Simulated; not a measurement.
# CH3NO2Si: what the fields show

The calculation's input:

```
crystal:
  periodic: [false, false, false]
  atoms:
    - { symbol: "N", position_ang: [-0.76178, 0.89772, 0.8266] }
    - { symbol: Si, position_ang: [-0.25593, -0.66166, 0.41643] }
    - { symbol: O, position_ang: [-0.57825, -2.006, 1.01268] }
    - { symbol: C, position_ang: [0.90886, -0.4008, -1.08192] }
    - { symbol: O, position_ang: [1.17346, 0.66979, -1.5664] }
    - { symbol: H, position_ang: [-1.39019, 1.11053, 1.58266] }
    - { symbol: H, position_ang: [0.59645, 0.61437, -0.8371] }
    - { symbol: H, position_ang: [1.35552, -1.32197, -1.51074] }
basis:
  gaussian: { orbitals: def2-SVP }
hamiltonian:
  xc: cam_b3lyp
  dispersion: d4
relax:
  f_tol: 0.02
  max_steps: 50
output:
  orbitals: {}
```

Run with:

```sh
dft run input.yaml --threads 2 --pin off --max-ram 3072MiB --backend cpu --events-out ev --progress --plain --runs-dir out
```

The fields are those of the relaxed geometry.

All numbers below come from an electronic-structure code, RKS CAM-B3LYP-D4/def2-SVP.

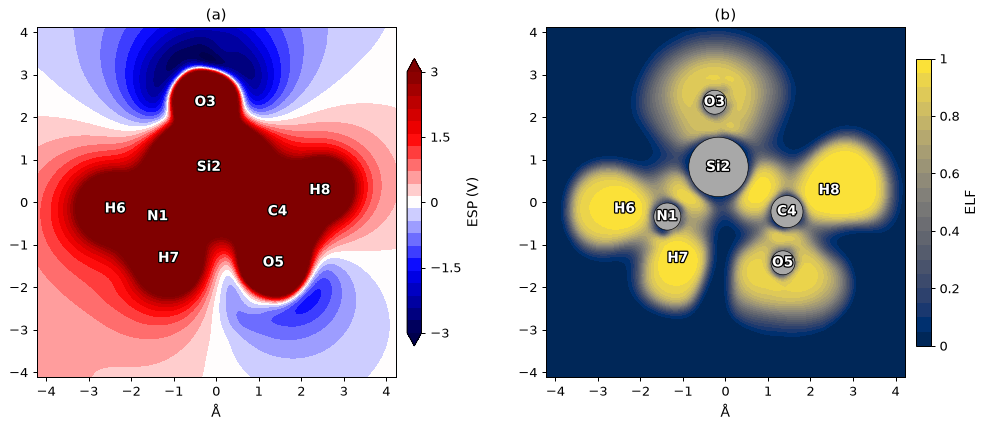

Figure 1. (a) molecular electrostatic potential; (b) ELF on the molecular plane. Grey discs cover the atomic cores in the ELF map.

Describe what can be read from this map.

Answer. Atoms in the plane: N, Si, O, C and H.
C–O (1.21 Å): the ELF peaks at about 0.90 between the atoms; a short, multiple covalent bond.
Si–O (1.52 Å): the ELF peaks at about 0.85 between the atoms: a shared but strongly polarised pair.
Si–N (1.68 Å): the ELF peaks at about 0.95 between the atoms (a shared but strongly polarised pair).
C–Si (1.92 Å): the ELF peaks at about 1 between the atoms; a covalent bond.
N–H (1.01 Å): the ELF climbs to about 1 towards the hydrogen, as it does in any bond to H: an ordinary covalent bond to hydrogen.
The ELF also peaks beside O5 and O3, away from the bonds: lone-pair regions.
In this plane, outside the dense part of the molecule, the potential is most negative (−3.1 V) near O3.

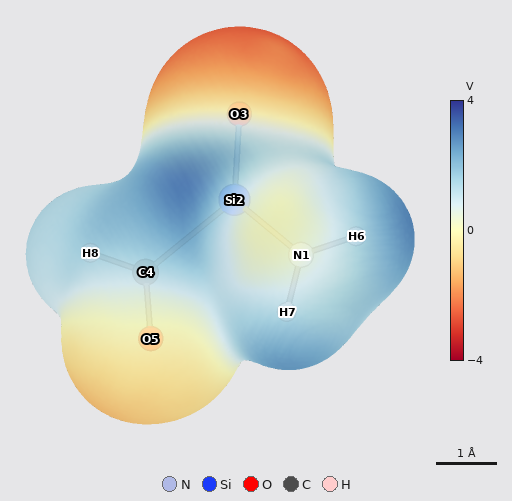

Figure 2. The molecular electrostatic potential painted on the density surface at 0.004 e/bohr³, seen at a tilt; the colour scale runs from red (negative) to blue (positive).

Where is the surface potential most negative and most positive?

Answer. The most negative region (about −2.6 V, or −60 kcal/mol for a unit charge) lies over O3, the most positive (about +3.1 V, or +71 kcal/mol for a unit charge) over Si2. O3 is a likely acceptor of a hydrogen bond.

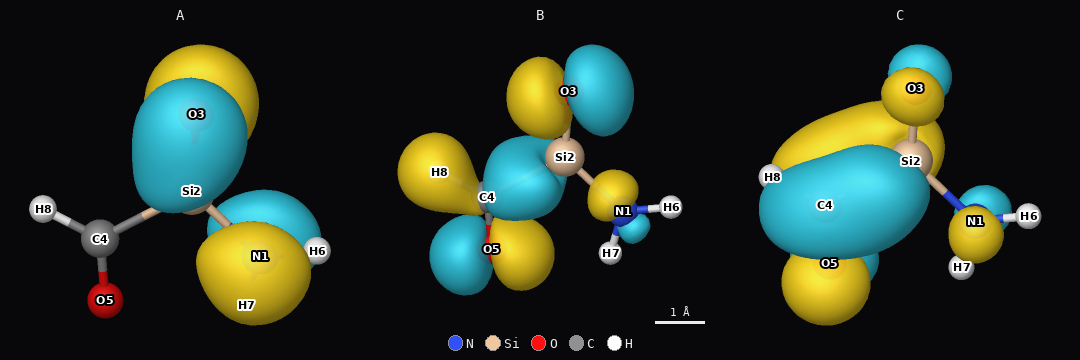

Figure 3. Three frontier orbitals at ±0.1 Å⁻³ᐟ² (yellow and cyan are the two phases), in no order.

Which picture is the HOMO−1, the HOMO and the LUMO?

Answer. A is the HOMO−1 (−9.41 eV). By Hirshfeld shares it lies mainly on O3 (about 55 %) and N1 (about 25 %); it changes sign across the molecular plane (π type); π-antibonding (a node) across N1–Si2. B is the HOMO (−8.76 eV). By Hirshfeld shares it lies mainly on O5 (about 35 %), O3 (about 30 %), C4 (about 15 %), Si2 (about 10 %) and H8 (about 5 %); it is symmetric in the molecular plane (an in-plane orbital: σ, lone-pair or in-plane π type). C is the LUMO (−1.21 eV). By Hirshfeld shares it lies mainly on C4 (about 35 %), O5 (about 30 %), Si2 (about 25 %) and O3 (about 5 %); it changes sign across the molecular plane (π type); π-bonding across Si2–C4; π-antibonding (a node) across C4–O5.

What is the HOMO–LUMO gap?

Answer. 7.55 eV between the orbital energies.

Time and hardware: the CAM-B3LYP-D4/def2-SVP relaxation behind this (8 atoms in its input) needed 36 s on 2 threads of Intel Xeon Platinum 8488C (Sapphire Rapids), with a peak memory of 0.23 GiB. The host was shared with other jobs. The program was a development build.
